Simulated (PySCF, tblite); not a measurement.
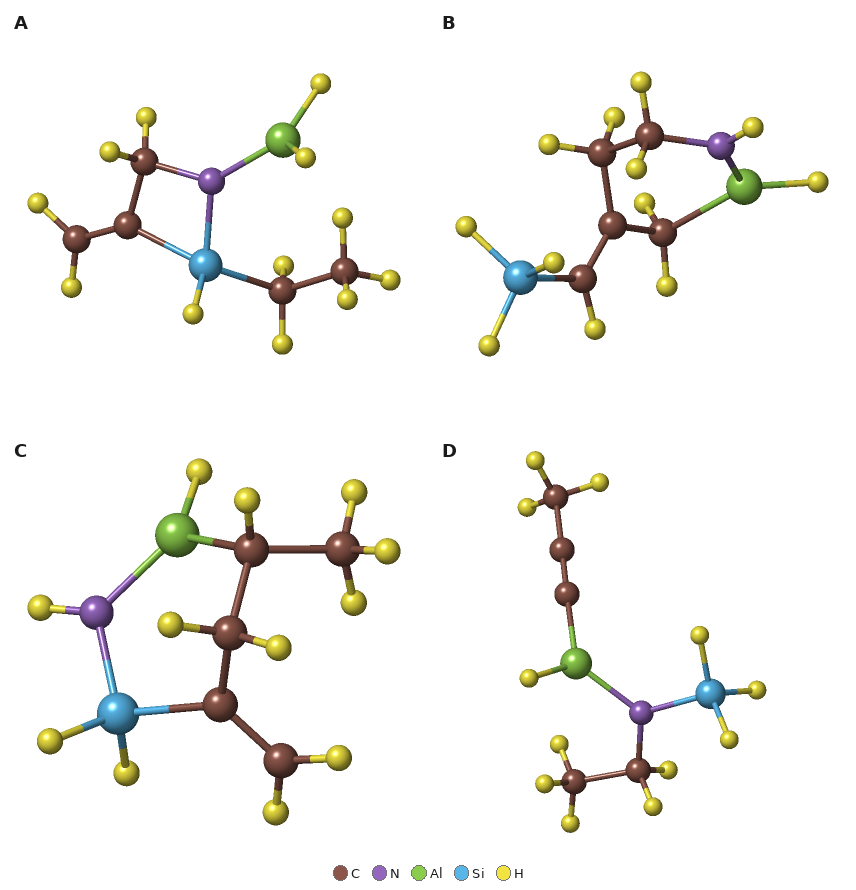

Figure made from data computed with PySCF and tblite.

```xyz
20
charge 0, multiplicity 1
Si    2.7980    0.0327    0.2615
C     1.2875    1.0447   -0.1826
C     0.1010    0.6003   -0.6097
C    -0.2097   -0.8647   -0.7489
C    -0.6393   -1.4609    0.5962
N    -1.8066   -0.7439    1.1051
Al   -2.3999    0.7732    0.3776
C    -1.0494    1.5115   -0.9149
H     3.0907   -0.9777   -0.7636
H     2.6541   -0.6568    1.5506
H     3.9395    0.9478    0.3583
H     1.3996    2.1198   -0.0849
H     0.6545   -1.4161   -1.1195
H    -1.0448   -0.9918   -1.4470
H    -0.8745   -2.5247    0.4536
H     0.2003   -1.3916    1.2992
H    -2.1895   -1.2226    1.9131
H    -3.7833    1.3151    0.7385
H    -0.7541    2.5627   -0.8337
H    -1.3791    1.3536   -1.9518
```

> Which panel shows the molecule in this file?

B. The file holds C5H12AlNSi, `[SiH3]/C=C1\CC[NH][AlH][CH2]1`.

Wall times with 20 atoms in the input: PySCF, 76 s, on one thread of Arm Neoverse N1. Time covers all that its run computed. The hosts were shared, so the times are rough.
